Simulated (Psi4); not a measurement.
**Geometry relaxation of GeH$_{3}$**

- system: GeH$_{3}$, multiplicity 2
- method: BP86/3-21G, UKS (Psi4 1.11)

The atoms were displaced at random from an optimised geometry.

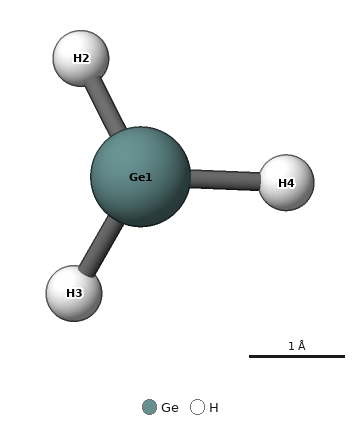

**Figure 1.** The structure as given in the input (ball-and-stick view, seen at a tilt; atoms are numbered from 1 in the order of the input). Sticks mark near contacts. Bond lengths as drawn: Ge–H 1.48 to 1.55 Å.

The input (run.py)
```python
import numpy as np
from ase.calculators.psi4 import Psi4
from ase import Atoms
from ase.optimize import BFGS

a = Atoms(['Ge', 'H', 'H', 'H'], positions=[
    [0.194023, -0.105324, -0.225036],
    [1.048938, 0.073904, 0.974388],
    [-0.905852, -1.135819, 0.052112],
    [-0.399215, 1.217825, -0.771021],
])
calc = Psi4(atoms=a, method='bp86', basis='3-21G', memory='1600MB', num_threads=1, charge=0, multiplicity=2, label='calc', reference='uks')
calc.psi4.set_options({'df_basis_scf': 'def2-universal-jkfit'})
a.calc = calc

opt = BFGS(a)
done = opt.run(fmax=0.01, steps=60)
print('converged:', done)
for s, p in zip(a.symbols, a.positions):
    print(f'{s:2s} {p[0]:12.6f} {p[1]:12.6f} {p[2]:12.6f}')
```

Launch command:
```bash
python run.py
```

The program's output
```
gradient() will perform analytic gradient computation.

   => Loading Basis Set <=

    Name: 3-21G
    Role: ORBITAL
    Keyword: BASIS

         ---------------------------------------------------------
                                   SCF
                              UKS Reference
                        1 Threads,   1525 MiB Core
         ---------------------------------------------------------

  ==> Geometry <==

    Molecular point group: c1
    Full point group: C1

    Geometry (in Angstrom), charge = 0, multiplicity = 2:

       Center              X                  Y                   Z               Mass
    ------------   -----------------  -----------------  -----------------  -----------------
         GE           0.010037044269    -0.006533177300    -0.012583776401    73.921177761000
         H            0.928567291586     0.203700198683     1.222656566347     1.007825032230
         H           -1.102836575712    -1.056396544880     0.255128860092     1.007825032230
         H           -0.561920143465     1.331886825787    -0.554800243005     1.007825032230

  Running in c1 symmetry.

  Rotational constants: A =      4.30159  B =      4.29956  C =      2.51445 [cm^-1]
  Rotational constants: A = 128958.29458  B = 128897.43108  C =  75381.31408 [MHz]
  Nuclear repulsion =   33.319907678538726

  Charge       = 0
  Multiplicity = 2
  Electrons    = 35
  Nalpha       = 18
  Nbeta        = 17

  ==> Algorithm <==

  SCF Algorithm Type is DF.
  DIIS enabled.
  MOM disabled.
  Fractional occupation disabled.
  Guess Type is SAD.
  Energy threshold   = 1.00e-08
  Density threshold  = 1.00e-08
  Integral threshold = 1.00e-12

  ==> Primary Basis <==

  Basis Set: 3-21G
    Blend: 3-21G
    Number of shells: 16
    Number of basis functions: 29
    Number of Cartesian functions: 29
    Spherical Harmonics?: false
    Max angular momentum: 2

  ==> DFT Potential <==

   => LibXC <=

    Version 7.1.2

   => Composite Functional: BP86 <=

    BP86 GGA Exchange-Correlation Functional

    Deriv               =              1
    GGA                 =           TRUE
    Meta                =          FALSE

    Exchange Hybrid     =          FALSE
    MP2 Hybrid          =          FALSE

   => Exchange Functionals <=

    1.0000     XC_GGA_X_B88

   => Correlation Functionals <=

    1.0000     XC_GGA_C_P86

   => LibXC Density Thresholds  <==

    XC_GGA_C_P86:  1.00E-15
    XC_GGA_X_B88:  1.00E-15

   => Molecular Quadrature <=

    Radial Scheme          =       TREUTLER
    Pruning Scheme         =           NONE
    Nuclear Scheme         =       TREUTLER

    Blocking Scheme        =         OCTREE
    BS radius alpha        =              1
    Pruning alpha          =              1
    Radial Points          =             75
    Spherical Points       =            302
    Total Points           =          87162
    Total Blocks           =            697
    Max Points             =            256
    Max Functions          =             29
    Weights Tolerance      =       1.00E-15

   => Loading Basis Set <=

    Name: DEF2-UNIVERSAL-JKFIT
    Role: JKFIT
    Keyword: DF_BASIS_SCF

  ==> Integral Setup <==

  DFHelper Memory: AOs need 0.004 GiB; user supplied 1.058 GiB.
  SCF_SUBTYPE=INCORE selected. In-core MEM_DF algorithm will be used.
  Using in-core AOs.

  ==> MemDFJK: Density-Fitted J/K Matrices <==

    J tasked:                   Yes
    K tasked:                    No
    wK tasked:                   No
    Memory [MiB]:              1083
    Algorithm:                 Core
    Schwarz Cutoff:           1E-12
    Mask sparsity (%):       0.0000
    Fitting Condition:        1E-10

   => Auxiliary Basis Set <=

  Basis Set: DEF2-UNIVERSAL-JKFIT
    Blend: DEF2-UNIVERSAL-JKFIT
    Number of shells: 78
    Number of basis functions: 431
    Number of Cartesian functions: 431
    Spherical Harmonics?: false
    Max angular momentum: 5

  Cached 100.0% of DFT collocation blocks in 0.060 [GiB].

  Minimum eigenvalue in the overlap matrix is 1.3408294341E-02.
  Reciprocal condition number of the overlap matrix is 3.5864365650E-03.
    Using symmetric orthogonalization.

  ==> Pre-Iterations <==

  SCF Guess: Superposition of Atomic Densities via on-the-fly atomic UHF (no occupation information).

   -------------------------
    Irrep   Nso     Nmo
   -------------------------
     A         29      29
   -------------------------
    Total      29      29
   -------------------------

  ==> Iterations <==

                           Total Energy        Delta E     RMS |[F,P]|

   @DF-UKS iter SAD: -2065.71540961319670   -2.06572e+03   0.00000e+00
   @DF-UKS iter   1: -2068.40821915145943   -2.69281e+00   3.44688e-02 ADIIS/DIIS
   @DF-UKS iter   2: -2068.63267307128035   -2.24454e-01   2.18608e-02 ADIIS/DIIS
   @DF-UKS iter   3: -2068.93580536407035   -3.03132e-01   3.17912e-03 ADIIS/DIIS
   @DF-UKS iter   4: -2068.94295260884110   -7.14724e-03   4.78523e-04 ADIIS/DIIS
   @DF-UKS iter   5: -2068.94314468640869   -1.92078e-04   1.73588e-05 DIIS
   @DF-UKS iter   6: -2068.94314500822247   -3.21814e-07   3.33879e-06 DIIS
   @DF-UKS iter   7: -2068.94314501887948   -1.06570e-08   4.70546e-07 DIIS
   @DF-UKS iter   8: -2068.94314501906683   -1.87356e-10   2.32800e-07 DIIS
   @DF-UKS iter   9: -2068.94314501911958   -5.27507e-11   3.99162e-08 DIIS
   @DF-UKS iter  10: -2068.94314501912231   -2.72848e-12   6.28283e-09 DIIS
  Energy and wave function converged.

  ==> Post-Iterations <==

   Electrons on quadrature grid:
      Nalpha   =   17.9999996478 ; deviation = -3.522e-07
      Nbeta    =   16.9999995859 ; deviation = -4.141e-07
      Ntotal   =   34.9999992337 ; deviation = -7.663e-07

   @Spin Contamination Metric:   1.131826764E-03
   @S^2 Expected:                7.500000000E-01
   @S^2 Observed:                7.511318268E-01
   @S   Expected:                5.000000000E-01
   @S   Observed:                5.000000000E-01

    Orbital Energies [Eh]
    ---------------------

    Alpha Occupied:

       1A   -394.563846     2A    -48.919320     3A    -43.422528
       4A    -43.421542     5A    -43.421542     6A     -5.888111
       7A     -4.080507     8A     -4.078490     9A     -4.078488
      10A     -0.953510    11A     -0.953504    12A     -0.951094
      13A     -0.946773    14A     -0.946772    15A     -0.503219
      16A     -0.318714    17A     -0.318631    18A     -0.186749

    Alpha Virtual:

      19A      0.034097    20A      0.039188    21A      0.039310
      22A      0.197212    23A      0.236748    24A      0.236773
      25A      0.255286    26A      0.978647    27A      1.014806
      28A      1.014857    29A      7.879745

    Beta Occupied:

       1A   -394.562800     2A    -48.918644     3A    -43.420956
       4A    -43.420956     5A    -43.420691     6A     -5.886490
       7A     -4.077357     8A     -4.077355     9A     -4.077289
      10A     -0.951751    11A     -0.951745    12A     -0.947500
      13A     -0.944373    14A     -0.944372    15A     -0.485971
      16A     -0.311534    17A     -0.311453

    Beta Virtual:

      18A     -0.131443    19A      0.046199    20A      0.054875
      21A      0.055002    22A      0.218209    23A      0.246293
      24A      0.246318    25A      0.291925    26A      0.984300
      27A      1.020140    28A      1.020196    29A      7.897181

    Final Occupation by Irrep:
              A
    DOCC [    17 ]
    SOCC [     1 ]
    NA   [    18 ]
    NB   [    17 ]

  @DF-UKS Final Energy: -2068.94314501912231

   => Energetics <=

    Nuclear Repulsion Energy =             33.3199076785387263
    One-Electron Energy =               -2952.5469810966819750
    Two-Electron Energy =                 930.6048096041756708
    DFT Exchange-Correlation Energy =     -80.3208812051546346
    Empirical Dispersion Energy =           0.0000000000000000
    VV10 Nonlocal Energy =                  0.0000000000000000
    Total Energy =                      -2068.9431450191223121

  UHF NO Occupations:
  HONO-2 :   16  A 1.9998229
  HONO-1 :   17  A 1.9997894
  HONO-0 :   18  A 1.0000000
  LUNO+0 :   19  A 0.0002106
  LUNO+1 :   20  A 0.0001771
  LUNO+2 :   21  A 0.0001768
  LUNO+3 :   22  A 0.0000008

Computation Completed

Properties will be evaluated at   0.000000,   0.000000,   0.000000 [a0]

Properties computed using the SCF density matrix

 Multipole Moments:

 ------------------------------------------------------------------------------------
     Multipole            Electronic (a.u.)      Nuclear  (a.u.)        Total (a.u.)
 ------------------------------------------------------------------------------------

 L = 1.  Multiply by 2.5417464519 to convert [e a0] to [Debye]
 Dipole X            :          0.7549347           -0.7842439           -0.0293092
 Dipole Y            :         -0.4914416            0.5104695            0.0190279
 Dipole Z            :         -0.9472320            0.9832327            0.0360007
 Magnitude           :                                                    0.0501711

 ------------------------------------------------------------------------------------

	total time  =          1 seconds =       0.02 minutes

         ------------------------------------------------------------
                                   SCF GRAD
         ------------------------------------------------------------

  ==> Geometry <==

    Molecular point group: c1
    Full point group: C1

    Geometry (in Angstrom), charge = 0, multiplicity = 2:

       Center              X                  Y                   Z               Mass
    ------------   -----------------  -----------------  -----------------  -----------------
         GE           0.010037044269    -0.006533177300    -0.012583776401    73.921177761000
         H            0.928567291586     0.203700198683     1.222656566347     1.007825032230
         H           -1.102836575712    -1.056396544880     0.255128860092     1.007825032230
         H           -0.561920143465     1.331886825787    -0.554800243005     1.007825032230

  Nuclear repulsion =   33.319907678538726

  ==> Basis Set <==

  Basis Set: 3-21G
    Blend: 3-21G
    Number of shells: 16
    Number of basis functions: 29
    Number of Cartesian functions: 29
    Spherical Harmonics?: false
    Max angular momentum: 2

  ==> DFJKGrad: Density-Fitted SCF Gradients <==

    Gradient:                    1
    J tasked:                  Yes
    K tasked:                   No
    wK tasked:                  No
    Integrals threads:           1
    Memory [MiB]:             1144
    Schwarz Cutoff:          1E-12
    Fitting Condition:       1E-10

   => Auxiliary Basis Set <=

  Basis Set: DEF2-UNIVERSAL-JKFIT
    Blend: DEF2-UNIVERSAL-JKFIT
    Number of shells: 78
    Number of basis functions: 431
    Number of Cartesian functions: 431
    Spherical Harmonics?: false
    Max angular momentum: 5

  ==> DFT Potential <==

   => LibXC <=

    Version 7.1.2

   => Composite Functional: BP86 <=

    BP86 GGA Exchange-Correlation Functional

    Deriv               =              1
    GGA                 =           TRUE
    Meta                =          FALSE

    Exchange Hybrid     =          FALSE
    MP2 Hybrid          =          FALSE

   => Exchange Functionals <=

    1.0000     XC_GGA_X_B88

   => Correlation Functionals <=

    1.0000     XC_GGA_C_P86

   => LibXC Density Thresholds  <==

    XC_GGA_C_P86:  1.00E-15
    XC_GGA_X_B88:  1.00E-15

   => Molecular Quadrature <=

    Radial Scheme          =       TREUTLER
    Pruning Scheme         =           NONE
    Nuclear Scheme         =       TREUTLER

    Blocking Scheme        =         OCTREE
    BS radius alpha        =              1
    Pruning alpha          =              1
    Radial Points          =             75
    Spherical Points       =            302
    Total Points           =          87162
    Total Blocks           =            697
    Max Points             =            256
    Max Functions          =             29
    Weights Tolerance      =       1.00E-15

  -Total Gradient:
     Atom            X                  Y                   Z
    ------   -----------------  -----------------  -----------------
       1       -0.000079024089    -0.000005232064    -0.000099580161
       2        0.000045363824     0.000006141933     0.000088029898
       3        0.000024852486     0.000016219857     0.000015159567
       4        0.000003981545    -0.000003864032     0.000001747617

	total time  =          0 seconds =       0.00 minutes
```

Standard output
```
Step     Time          Energy          fmax
BFGS:    0 00:56:07   -56298.765842        1.158043
BFGS:    1 00:56:09   -56298.791870        0.625685
BFGS:    2 00:56:10   -56298.804450        0.228957
BFGS:    3 00:56:11   -56298.806675        0.166822
BFGS:    4 00:56:13   -56298.808260        0.142011
BFGS:    5 00:56:14   -56298.808929        0.101567
BFGS:    6 00:56:15   -56298.809449        0.089068
BFGS:    7 00:56:16   -56298.809962        0.093579
BFGS:    8 00:56:17   -56298.810409        0.071652
BFGS:    9 00:56:19   -56298.810566        0.028485
BFGS:   10 00:56:20   -56298.810573        0.012675
BFGS:   11 00:56:21   -56298.810570        0.011961
BFGS:   12 00:56:22   -56298.810571        0.013335
BFGS:   13 00:56:24   -56298.810574        0.012475
BFGS:   14 00:56:25   -56298.810582        0.006543
converged: True
Ge     0.176086    -0.112057    -0.232599
H      1.094616     0.098176     1.002642
H     -0.936788    -1.161921     0.035114
H     -0.395871     1.226363    -0.774815
```

Trajectory as extended XYZ (Å, eV, eV/Å), 15 frames, from step=0 to step=14
```
4
Properties=species:S:1:pos:R:3:forces:R:3 step=0 energy=-56298.76630
Ge    0.1940   -0.1053   -0.2250   -0.5324  -0.0045  -0.8333
H     1.0489    0.0739    0.9744    0.7270   0.2021   0.8785
H    -0.9059   -1.1358    0.0521   -0.2303  -0.2461  -0.0211
H    -0.3992    1.2178   -0.7710    0.0359   0.0487  -0.0240
4
Properties=species:S:1:pos:R:3:forces:R:3 step=1 energy=-56298.79233
Ge    0.1936   -0.1053   -0.2257   -0.1719  -0.0372  -0.3573
H     1.0665    0.0769    0.9982    0.4180   0.1336   0.4460
H    -0.9019   -1.1393    0.0631   -0.2282  -0.2259  -0.0276
H    -0.3915    1.2186   -0.7601   -0.0179   0.1296  -0.0613
4
Properties=species:S:1:pos:R:3:forces:R:3 step=2 energy=-56298.80491
Ge    0.1933   -0.1054   -0.2263    0.0808  -0.0633   0.0612
H     1.0849    0.0820    1.0230    0.1288   0.0677   0.0513
H    -0.9034   -1.1451    0.0731   -0.1666  -0.1509  -0.0433
H    -0.3866    1.2234   -0.7511   -0.0427   0.1465  -0.0694
4
Properties=species:S:1:pos:R:3:forces:R:3 step=3 energy=-56298.80713
Ge    0.1933   -0.1055   -0.2263    0.0833  -0.0455   0.1372
H     1.0902    0.0854    1.0289    0.0552   0.0484  -0.0392
H    -0.9078   -1.1480    0.0737   -0.1135  -0.0981  -0.0505
H    -0.3873    1.2280   -0.7510   -0.0245   0.0949  -0.0477
4
Properties=species:S:1:pos:R:3:forces:R:3 step=4 energy=-56298.80872
Ge    0.1934   -0.1055   -0.2263    0.0212  -0.0094   0.1401
H     1.0943    0.0897    1.0301    0.0140   0.0345  -0.0751
H    -0.9144   -1.1512    0.0707   -0.0450  -0.0342  -0.0546
H    -0.3895    1.2339   -0.7543    0.0103   0.0089  -0.0104
4
Properties=species:S:1:pos:R:3:forces:R:3 step=5 energy=-56298.80939
Ge    0.1934   -0.1056   -0.2261   -0.0375   0.0117   0.0937
H     1.0961    0.0924    1.0269    0.0157   0.0313  -0.0547
H    -0.9183   -1.1530    0.0660   -0.0090  -0.0023  -0.0517
H    -0.3904    1.2366   -0.7583    0.0311  -0.0407   0.0125
4
Properties=species:S:1:pos:R:3:forces:R:3 step=6 energy=-56298.80991
Ge    0.1934   -0.1056   -0.2259   -0.0791   0.0213   0.0350
H     1.0983    0.0946    1.0216    0.0273   0.0300  -0.0186
H    -0.9204   -1.1546    0.0597    0.0111   0.0151  -0.0431
H    -0.3897    1.2374   -0.7627    0.0408  -0.0663   0.0264
4
Properties=species:S:1:pos:R:3:forces:R:3 step=7 energy=-56298.81042
Ge    0.1933   -0.1056   -0.2256   -0.0900   0.0194  -0.0166
H     1.1024    0.0971    1.0152    0.0340   0.0263   0.0143
H    -0.9209   -1.1561    0.0520    0.0181   0.0217  -0.0288
H    -0.3868    1.2365   -0.7672    0.0378  -0.0673   0.0309
4
Properties=species:S:1:pos:R:3:forces:R:3 step=8 energy=-56298.81087
Ge    0.1932   -0.1056   -0.2254   -0.0587   0.0067  -0.0406
H     1.1085    0.0997    1.0093    0.0255   0.0180   0.0274
H    -0.9197   -1.1576    0.0440    0.0118   0.0175  -0.0109
H    -0.3818    1.2343   -0.7709    0.0212  -0.0418   0.0239
4
Properties=species:S:1:pos:R:3:forces:R:3 step=9 energy=-56298.81103
Ge    0.1930   -0.1056   -0.2253   -0.0132  -0.0051  -0.0247
H     1.1124    0.1011    1.0077    0.0080   0.0104   0.0138
H    -0.9181   -1.1581    0.0410    0.0001   0.0080  -0.0019
H    -0.3785    1.2325   -0.7715    0.0050  -0.0131   0.0126
4
Properties=species:S:1:pos:R:3:forces:R:3 step=10 energy=-56298.81103
Ge    0.1930   -0.1056   -0.2254    0.0052  -0.0079  -0.0084
H     1.1130    0.1014    1.0085   -0.0006   0.0076   0.0016
H    -0.9177   -1.1578    0.0413   -0.0045   0.0036  -0.0011
H    -0.3778    1.2321   -0.7707    0.0000  -0.0033   0.0077
4
Properties=species:S:1:pos:R:3:forces:R:3 step=11 energy=-56298.81103
Ge    0.1930   -0.1056   -0.2254    0.0092  -0.0074  -0.0018
H     1.1129    0.1016    1.0090   -0.0031   0.0065  -0.0030
H    -0.9178   -1.1575    0.0418   -0.0052   0.0023  -0.0015
H    -0.3779    1.2322   -0.7702   -0.0007  -0.0015   0.0062
4
Properties=species:S:1:pos:R:3:forces:R:3 step=12 energy=-56298.81103
Ge    0.1930   -0.1056   -0.2254    0.0112  -0.0053   0.0049
H     1.1125    0.1023    1.0097   -0.0050   0.0045  -0.0072
H    -0.9182   -1.1570    0.0423   -0.0049   0.0008  -0.0018
H    -0.3782    1.2324   -0.7692   -0.0008  -0.0002   0.0041
4
Properties=species:S:1:pos:R:3:forces:R:3 step=13 energy=-56298.81103
Ge    0.1931   -0.1057   -0.2254    0.0093  -0.0020   0.0081
H     1.1120    0.1035    1.0100   -0.0048   0.0017  -0.0081
H    -0.9190   -1.1561    0.0426   -0.0034  -0.0006  -0.0015
H    -0.3786    1.2326   -0.7682   -0.0006   0.0004   0.0015
4
Properties=species:S:1:pos:R:3:forces:R:3 step=14 energy=-56298.81104
Ge    0.1931   -0.1057   -0.2254    0.0041   0.0003   0.0051
H     1.1116    0.1046    1.0098   -0.0023  -0.0003  -0.0045
H    -0.9198   -1.1555    0.0423   -0.0013  -0.0008  -0.0008
H    -0.3789    1.2327   -0.7676   -0.0002   0.0002  -0.0001
```

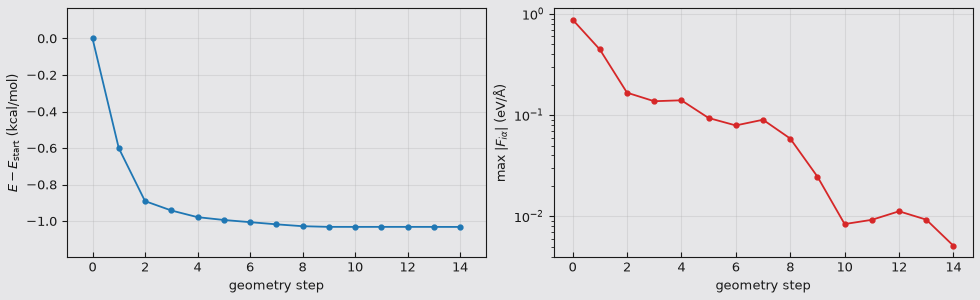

**Figure 2.** Progress of the relaxation, step by step (steps are counted from 0).

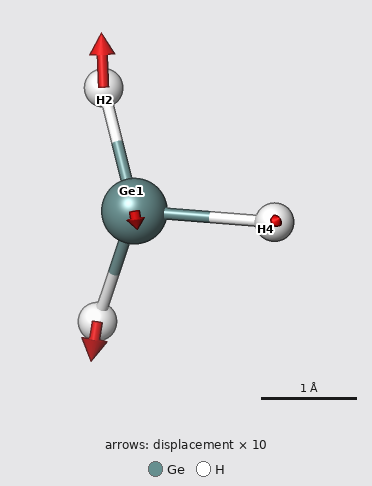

**Figure 3.** The starting structure with the displacements as red arrows, magnified 10 times (ball-and-stick view, seen at a tilt). The two geometries are laid on each other by the best rigid fit. Over 14 geometry steps the energy falls by 1.03 kcal/mol. Largest force component: 0.88 eV/Å at the start, 0.0051 eV/Å at the end. The atom that moves furthest after the best rigid fit is H2 (0.059 Å). Largest moves by element: H 0.059 Å, Ge 0.021 Å. Among the contacts that change: Ge1–H2 1.484 → 1.554 Å, Ge1–H3 1.532 → 1.553 Å. (Atoms are counted from 1 in the order of the input.)

Summary

```tsv
quantity	value
outcome	converged
total energy	−2068.943145 hartree
basis functions	29
⟨S²⟩	0.751
dipole moment	0.13 D
hardware	1 thread of Intel Xeon (Granite Rapids), 32 GiB of memory available, shared host
wall time	20 s
peak memory	0.47 GiB
```
